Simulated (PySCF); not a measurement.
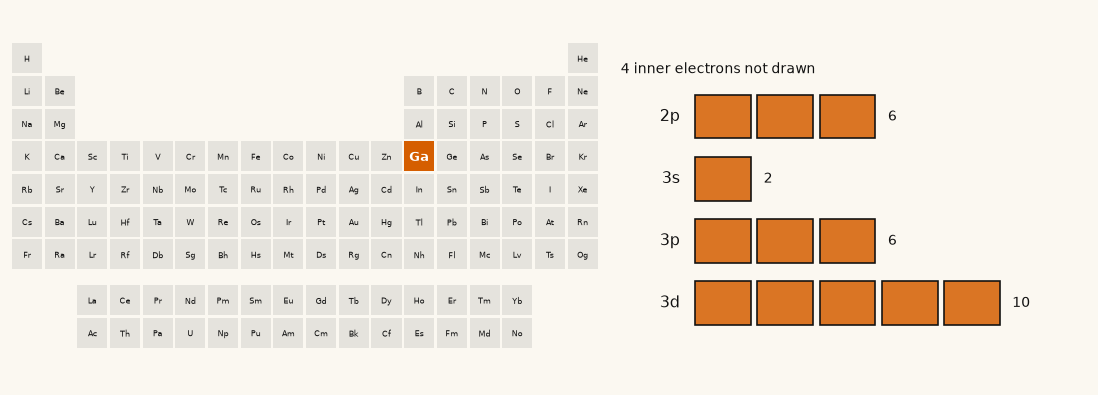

*Left, the place of gallium in the periodic table; right, the outer shells of the nominal configuration: a box for each of the 2l + 1 orbitals, shaded by the share of the shell that is filled, with the electron count at the right.*

**Atomic calculation for Ga³⁺**

Ga³⁺, configuration 1s2 2s2 2p6 3s2 3p6 3d10, multiplicity 1. Computed at this level: unrestricted B3LYP, def2-QZVPPD, non-relativistic, point nucleus (PySCF).

## Input
```python
from pyscf import gto, scf, dft, mp, cc
import basis_set_exchange as bse
mol = gto.M(atom="Ga 0 0 0", charge=3, spin=0, symmetry="D2h",
            basis=gto.basis.parse(bse.get_basis("def2-QZVPPD", elements=["Ga"], fmt="nwchem")))
mf = dft.UKS(mol, xc="B3LYP")
mf.irrep_nelec = {'Ag': (5, 5), 'B1g': (1, 1), 'B2g': (1, 1), 'B3g': (1, 1), 'B1u': (2, 2), 'B2u': (2, 2), 'B3u': (2, 2)}
mf.kernel()
```

The script is an equivalent of what the driver set up; the driver started from orbitals of its own, so the log can be shorter than this script's would be, and it computed the properties (radii, ⟨L²⟩, response) afterwards. It held the occupations shell by shell, which the script's counts by irreducible representation don't always enforce.

## Output (extracts)
```
damping factor = 0
level_shift factor = 0
DIIS = <class 'pyscf.scf.diis.CDIIS'>
diis_start_cycle = 1
diis_space = 10
diis_damp = 0
SCF conv_tol = 1e-09
SCF conv_tol_grad = None
number electrons alpha = 14  beta = 14
XC functionals = B3LYP
    P. J. Stephens, F. J. Devlin, C. F. Chabalowski, and M. J. Frisch.,  J. Phys. Chem. 98, 11623 (1994)
cycle= 1 E= -1922.78484826993  delta_E= -0.00752  |g|= 0.166  |ddm|= 0.125
cycle= 2 E= -1922.7828484795  delta_E= 0.002  |g|= 0.215  |ddm|= 0.0939
cycle= 3 E= -1922.78797624094  delta_E= -0.00513  |g|= 0.00141  |ddm|= 0.053
cycle= 4 E= -1922.78797649846  delta_E= -2.58e-07  |g|= 0.000104  |ddm|= 0.000387
cycle= 5 E= -1922.78797649973  delta_E= -1.27e-09  |g|= 2.49e-06  |ddm|= 2.52e-05
cycle= 6 E= -1922.78797649972  delta_E= 9.09e-13  |g|= 2.87e-08  |ddm|= 6.14e-07
converged SCF energy = -1922.78797649972  <S^2> = -1.9539925e-14  2S+1 = 1
```

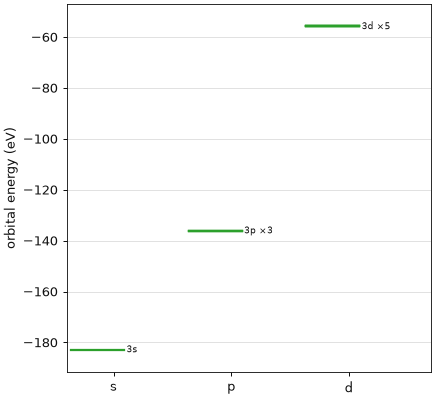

*Orbital energies of the mean field, from the top down to −182.9 eV, by angular momentum; ×n counts the orbitals under one label.*

The highest filled orbital is 3d at −55.8 eV, the lowest empty one s at −35.1 eV.

## Summary

| quantity | value |
| --- | --- |
| outcome | converged |
| total energy | −1922.7880 hartree |
| kinetic energy | 1919.5413 hartree |
| SCF iterations | 6 |
| hardware | 1 CPU thread, shared host |
| CPU time | 2.8 s (integrals apart) |
